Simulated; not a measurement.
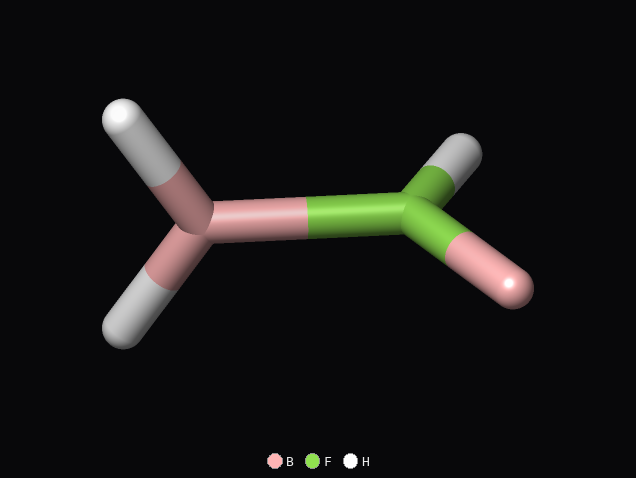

The structure as it stands in the input.

Input file:

```yaml
crystal:
  periodic: [false, false, false]
  atoms:
    - {symbol: B, position_ang: [-0.437788, 0.225593, -0.694780]}
    - {symbol: B, position_ang: [1.329698, 0.566968, 1.243227]}
    - {symbol: F, position_ang: [0.423199, -0.217047, 0.670861]}
    - {symbol: H, position_ang: [-0.058060, -0.050381, -1.797314]}
    - {symbol: H, position_ang: [-1.504993, 0.765515, -0.620678]}
    - {symbol: H, position_ang: [0.291305, -1.025065, 1.068114]}
basis:
  gaussian: {orbitals: def2-SVP}
hamiltonian: {xc: pbe, dispersion: d4}
relax: {f_tol: 0.03, max_steps: 250}
```

It was started with:

```sh
dft run in.yaml --threads 2 --pin off --events-out ev --progress --plain --max-ram 4352MiB
```

Output (its end):

```
mean field -4109.70334989 eV, -151.0288124516 hartree, gradient 1.3e-5 eV, S^2 0.000000; 1 other end points of the search recorded, 0 dependent functions left out
the calculation of the forces begins
reference -4109.70338052 eV, -151.0288135771 hartree; 11, 11 occupied and 46, 46 virtual orbitals, 630 factors
Total energy: -4109.76014867 eV, -151.0308997682 hartree
Atom 0 at    -0.275533     0.490754    -0.691235 Å, force     0.000904    -0.003217     0.002175 eV/Å
Atom 1 at     0.253829    -0.418551     0.617852 Å, force    -0.003319    -0.010689    -0.005557 eV/Å
Atom 2 at    -0.186509    -1.633843     0.961840 Å, force     0.001228     0.011039    -0.000428 eV/Å
Atom 3 at     0.282730     0.447833    -1.774979 Å, force    -0.000462     0.002383     0.001598 eV/Å
Atom 4 at    -1.162608     1.321173    -0.585745 Å, force    -0.001338    -0.000300    -0.001348 eV/Å
Atom 5 at     1.131452     0.058218     1.341697 Å, force     0.002987     0.000784     0.003560 eV/Å
Dipole moment:     0.005513     0.108046    -0.071118 e Å
```

Run time: the calculation behind this (6 atoms in its input) took 16 s of wall time on 2 threads of Arm Neoverse V2. The host was shared, so the time is rough. The program was a development build.
